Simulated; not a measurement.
# Relaxing 75SiO₂–12Al₂O₃–12CaO (mol %) glass with density-functional theory

A 75SiO₂–12Al₂O₃–12CaO (mol %) glass at 2.71 g/cm³. The cell comes from a melt at 4500 K, run with the pair potential of Pedone and co-workers (2006) and cooled to 300 K at 20 K/ps. After that the atoms were relaxed with PBEsol in the fixed cell. The plots compare the cell that the potential left with the relaxed one, as smoothed shares.

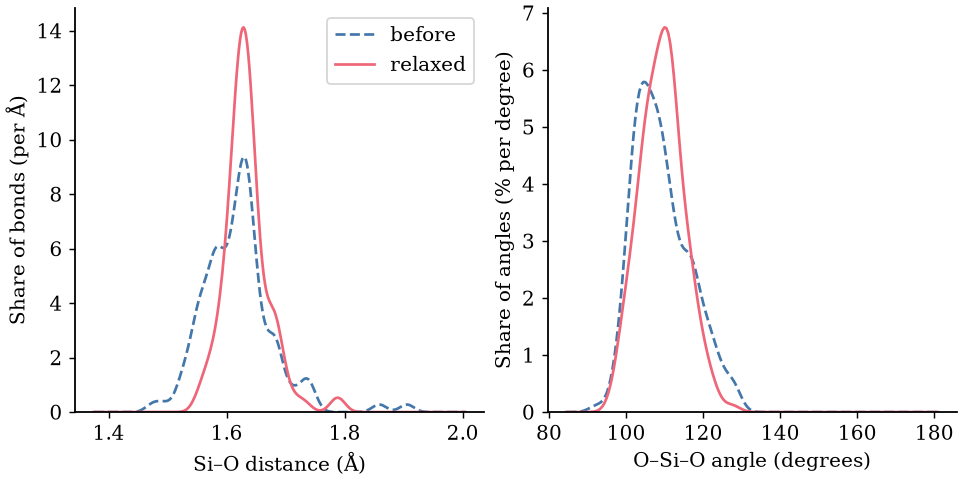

The mean Si–O bond goes from 1.620 to 1.634 Å, and its spread from 0.061 to 0.038 Å. The O–Si–O angles average 109.3° before and 109.3° after, with standard deviations of 7.2° and 5.7°. The relaxation frees 73 meV per atom; the start was a snapshot at 300 K, so about 39 meV of it is heat, and part of the first spread is thermal motion. No Si atom changes its number of O neighbours.

Unless a measurement is named, the values are calculated.

Wall times of the underlying runs (PBEsol, CaAl2Si6O16, 125 atoms, k-mesh 1×1×1, cutoff 420 eV), all on 4 threads of Arm Neoverse V1, shared host:

| run | wall time |
| --- | --- |
| SCF | 22 s |
| relaxation of atoms | 2.7 min |
